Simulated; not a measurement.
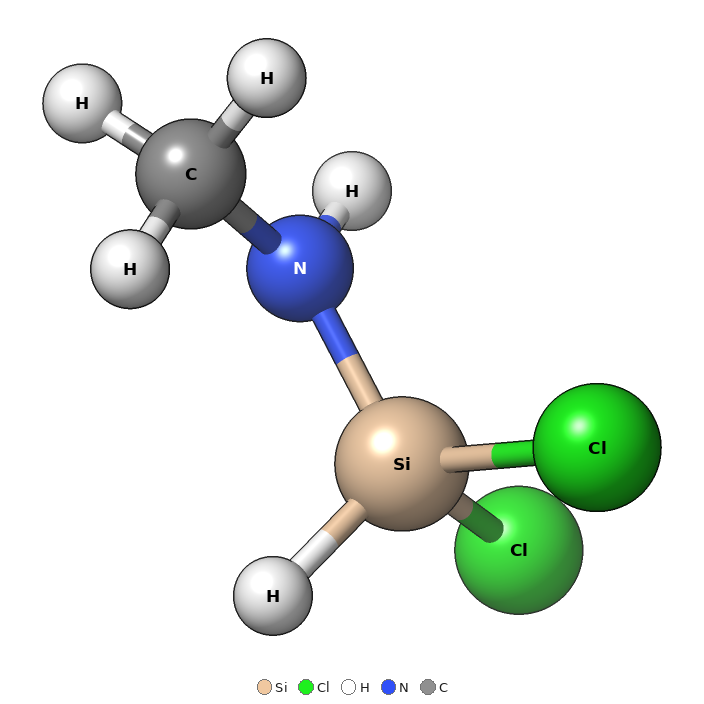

Computed geometry: PBE0-D4/def2-TZVP optimisation. Properties computed with RKS r2SCAN0-D4/def2-TZVPP.

### Give the dispersion correction at this level.

−7.7 kJ/mol.

A run of the r2SCAN0-D4/def2-TZVPP calculation behind this (10 atoms in its input) took 2.7 s (wall time) on 8 threads of Arm Neoverse V2. The host was shared, and the program was a development build.
